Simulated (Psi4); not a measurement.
# A workflow on CH6BN (SMILES CBN)

Wanted: a series of 15 runs (B3LYP-D3(BJ)/def2-TZVP, UB3LYP-D3(BJ)/def2-TZVP) of CH6BN and its partners. 

The calculation is run with Psi4 1.11.

## (1) The structure to begin with

CH6BN has 9 atoms, charge 0, and is taken as a singlet. SMILES: `CBN`. The shape is that of a PBE0-D4/def2-TZVP (4 decimals) optimisation.

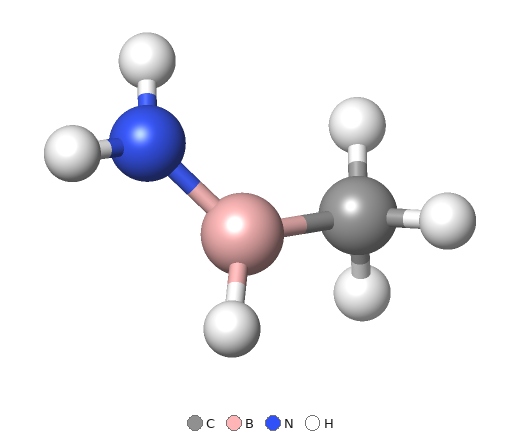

Viewed from a chosen angle; carbon grey, boron pink, nitrogen blue, hydrogen white.

## (2) A single-point energy at B3LYP-D3(BJ)/def2-TZVP (density fitting) (run 1)

File ch6bn.sdf:

```

     RDKit          3D

  9  8  0  0  0  0  0  0  0  0999 V2000
   -0.6653    0.7577   -0.5903 C   0  0  0  0  0  0  0  0  0  0  0  0
    0.4594   -0.2829   -0.2562 B   0  0  0  0  0  0  0  0  0  0  0  0
    0.5928   -0.8428    1.0107 N   0  0  0  0  0  0  0  0  0  0  0  0
   -1.2919    0.3908   -1.4106 H   0  0  0  0  0  0  0  0  0  0  0  0
   -0.2246    1.6922   -0.9543 H   0  0  0  0  0  0  0  0  0  0  0  0
   -1.3199    0.9989    0.2523 H   0  0  0  0  0  0  0  0  0  0  0  0
    1.2488   -0.6328   -1.0928 H   0  0  0  0  0  0  0  0  0  0  0  0
    1.3062   -1.5110    1.2449 H   0  0  0  0  0  0  0  0  0  0  0  0
   -0.0168   -0.6164    1.7792 H   0  0  0  0  0  0  0  0  0  0  0  0
  2  1  1  0
  3  2  1  0
  4  1  1  0
  5  1  1  0
  6  1  1  0
  7  2  1  0
  8  3  1  0
  9  3  1  0
M  END
$$$$
```

File ch6bn.py:

```python
import psi4
from rdkit import Chem

psi4.set_memory(1600000000)
psi4.set_num_threads(1)
psi4.set_output_file('run.log', False)

rd = Chem.SDMolSupplier('ch6bn.sdf', removeHs=False, sanitize=False)[0]
xyz = rd.GetConformer().GetPositions()
atoms = '\n'.join(f'{a.GetSymbol()} {x:.4f} {y:.4f} {z:.4f}' for a, (x, y, z) in zip(rd.GetAtoms(), xyz))
m = psi4.geometry('0 1\n' + atoms + '\nsymmetry c1')

options = {'reference': 'rks'}
psi4.set_options(options)

result = psi4.energy('b3lyp-d3bj2b/def2-TZVP', molecule=m)
print(f'b3lyp-d3bj2b/def2-TZVP energy: {result:.10f} Eh')
```

The run is started by

```
$ python ch6bn.py
```

run.log, cut to the lines that bear on the results:

```text
[...]
  Running in c1 symmetry.
[...]
  Nuclear repulsion =   67.986732290150556
[...]
  Multiplicity = 1
[...]
  Nalpha       = 12
  Nbeta        = 12
[...]
    Number of basis functions: 129
[...]
   @DF-RKS iter   1:  -120.89856088836449   -2.31059e-01   8.41301e-03 ADIIS/DIIS
[...]
   @DF-RKS iter   9:  -121.43511424891219   -9.79789e-09   9.38263e-08 DIIS
[...]
    Orbital Energies [Eh]
    ---------------------
    Doubly Occupied:
       1A    -14.309650     2A    -10.133939     3A     -6.722691
       4A     -0.867652     5A     -0.686430     6A     -0.516106
       7A     -0.507459     8A     -0.408355     9A     -0.391155
      10A     -0.357511    11A     -0.310877    12A     -0.296722
[...]
  @DF-RKS Final Energy:  -121.43511424891219
   => Energetics <=
    Nuclear Repulsion Energy =             67.9867322901505560
    One-Electron Energy =                -296.9245539903950544
    Two-Electron Energy =                 122.6445534205043941
    DFT Exchange-Correlation Energy =     -15.1343970767252820
    Empirical Dispersion Energy =          -0.0074488924467863
    VV10 Nonlocal Energy =                  0.0000000000000000
    Total Energy =                       -121.4351142489121855
[...]
 Multipole Moments:
 ------------------------------------------------------------------------------------
     Multipole            Electronic (a.u.)      Nuclear  (a.u.)        Total (a.u.)
 ------------------------------------------------------------------------------------
 L = 1.  Multiply by 2.5417464519 to convert [e a0] to [Debye]
 Dipole X            :          1.2476719           -1.2695409           -0.0218690
 Dipole Y            :         -1.3605438            1.1700690           -0.1904748
 Dipole Z            :          0.9544368           -0.3693862            0.5850506
 Magnitude           :                                                    0.6156647
[...]
```

The script printed:

```text
b3lyp-d3bj2b/def2-TZVP energy: -121.4351142489 Eh
```

Wall time 7.8 s (1 thread of AMD EPYC 9R45 (Zen 5), shared host); peak memory 0.93 GiB.

## (3) The distorted shape: the energy at B3LYP-D3(BJ)/def2-TZVP (density fitting) (run 2)

File ch6bn.dat:

```
memory 1600 mb

molecule geom {
  C     -1.44281912     1.50022711    -0.87662127
  B      0.68255585    -0.46622189    -0.24526377
  N      0.93464531    -1.52427955     2.14883025
  H     -2.62692151     0.80688660    -2.42676361
  H     -0.61001682     3.26617618    -1.56448158
  H     -2.49424951     1.88764743     0.47677790
  H      2.17430565    -1.12743706    -1.82620865
  H      2.28277593    -2.78699454     2.59140411
  H     -0.21733173    -1.09644555     3.60108478
  units au
  symmetry c1
}

set basis def2-TZVP

E, wfn = energy("b3lyp-d3(bj)", return_wfn=True)
```

The run is started by

```
$ psi4 -n 1 ch6bn.dat ch6bn.out
```

ch6bn.out, cut to the lines that bear on the results:

```text
[...]
  Running in c1 symmetry.
[...]
  Nuclear repulsion =   68.649955387441821
[...]
  Multiplicity = 1
[...]
  Nalpha       = 12
  Nbeta        = 12
[...]
    Number of basis functions: 129
[...]
   @DF-RKS iter   1:  -120.85541671017899   -1.74720e-01   8.63102e-03 DIIS/ADIIS
[...]
   @DF-RKS iter   8:  -121.41299400347992   -1.52888e-07   9.87409e-07 DIIS
[...]
    Orbital Energies [Eh]
    ---------------------
    Doubly Occupied:
       1A    -14.309460     2A    -10.115211     3A     -6.721297
       4A     -0.867605     5A     -0.702138     6A     -0.516406
       7A     -0.507642     8A     -0.426374     9A     -0.389724
      10A     -0.359322    11A     -0.311003    12A     -0.296469
[...]
  @DF-RKS Final Energy:  -121.41299400347992
   => Energetics <=
    Nuclear Repulsion Energy =             68.6499553874418211
    One-Electron Energy =                -298.1406277327159842
    Two-Electron Energy =                 123.2739923916618210
    DFT Exchange-Correlation Energy =     -15.1888390463529728
    Empirical Dispersion Energy =          -0.0074750035146175
    VV10 Nonlocal Energy =                  0.0000000000000000
    Total Energy =                       -121.4129940034799233
[...]
 Multipole Moments:
 ------------------------------------------------------------------------------------
     Multipole            Electronic (a.u.)      Nuclear  (a.u.)        Total (a.u.)
 ------------------------------------------------------------------------------------
 L = 1.  Multiply by 2.5417464519 to convert [e a0] to [Debye]
 Dipole X            :          1.1337954           -1.1882052           -0.0544098
 Dipole Y            :         -1.3154990            1.1400995           -0.1753995
 Dipole Z            :          1.0921507           -0.4740815            0.6180692
 Magnitude           :                                                    0.6447751
[...]
```

Run time: 7.2 s. Hardware: 1 thread of AMD EPYC 9R45 (Zen 5), shared host; peak memory 0.9 GiB.

Runs 3 to 10 aren't shown in full; the table further down has their settings and results.

## (4) The distorted shape: a single-point energy at UB3LYP-D3(BJ)/def2-TZVP (density fitting) (run 11)

File ch6bn.in:

```
memory 1.6 GB

molecule mol {
  C
  B 1 1.568254
  N 2 1.391517 1 121.98516
  H 1 1.095507 2 110.334 3 -121.68428
  H 1 1.095446 4 105.48598 2 119.21849
  H 1 2.406599 5 107.97406 4 -115.22996
  H 2 1.202282 3 116.96731 1 -179.98168
  H 3 1.005127 2 123.20738 7 0.00708
  H 3 1.006708 8 113.66708 2 179.99436
  symmetry c1
}

set {
  reference uks
  guess_mix true
}

set reference uhf
set stability_analysis follow
set max_attempts 5
energy('scf/def2-TZVP')
set reference uks
set stability_analysis none
set guess read
set guess_mix false

e_tot = energy('b3lyp-d3(bj)/def2-TZVP')
print_variables()
```

The run is started by

```
$ psi4 -i ch6bn.in -o ch6bn.out -n 1
```

ch6bn.out, cut to the lines that bear on the results:

```text
[...]
  Running in c1 symmetry.
[...]
  Nuclear repulsion =   65.425265486627964
[...]
  Multiplicity = 1
[...]
  Nalpha       = 12
  Nbeta        = 12
[...]
    Number of basis functions: 129
[...]
   @DF-UHF iter   1:  -120.07206238831509   -7.84685e-01   5.00858e-03 DIIS/ADIIS
[...]
   @DF-UKS iter   8:  -121.27433857219900   -9.14008e-08   8.43179e-07 DIIS
[...]
   @S^2 Observed:                5.435982945E-01
[...]
    Orbital Energies [Eh]
    ---------------------
    Alpha Occupied:
       1A    -14.316321     2A    -10.181742     3A     -6.739478
       4A     -0.873261     5A     -0.667073     6A     -0.521584
       7A     -0.513713     8A     -0.405636     9A     -0.387583
      10A     -0.338176    11A     -0.303455    12A     -0.290218
    Alpha Virtual:
      13A     -0.087049    14A      0.010174    15A      0.029917
      16A      0.055501    17A      0.076356    18A      0.099736
      19A      0.121318    20A      0.130230    21A      0.172375
      22A      0.178592    23A      0.208464    24A      0.224082
      25A      0.242614    26A      0.270995    27A      0.289073
[...]
  @DF-UKS Final Energy:  -121.27433857219900
   => Energetics <=
    Nuclear Repulsion Energy =             65.4252654866279784
    One-Electron Energy =                -291.4760934393603975
    Two-Electron Energy =                 119.7940594582045719
    DFT Exchange-Correlation Energy =     -15.0097007872858335
    Empirical Dispersion Energy =          -0.0078692903853158
    VV10 Nonlocal Energy =                  0.0000000000000000
    Total Energy =                       -121.2743385721989995
[...]
 Multipole Moments:
 ------------------------------------------------------------------------------------
     Multipole            Electronic (a.u.)      Nuclear  (a.u.)        Total (a.u.)
 ------------------------------------------------------------------------------------
 L = 1.  Multiply by 2.5417464519 to convert [e a0] to [Debye]
 Dipole X            :          0.0037420           -0.0019061            0.0018359
 Dipole Y            :          0.9285521           -0.9984724           -0.0699203
 Dipole Z            :          2.7900040           -2.2127759            0.5772281
 Magnitude           :                                                    0.5814503
[...]
```

Run time: 13 s. Hardware: 1 thread of AMD EPYC 9R45 (Zen 5), shared host; peak memory 0.89 GiB.

Runs 12 to 14 aren't shown in full; the table further down has their settings and results.

(Continued in part 2 of 2.)
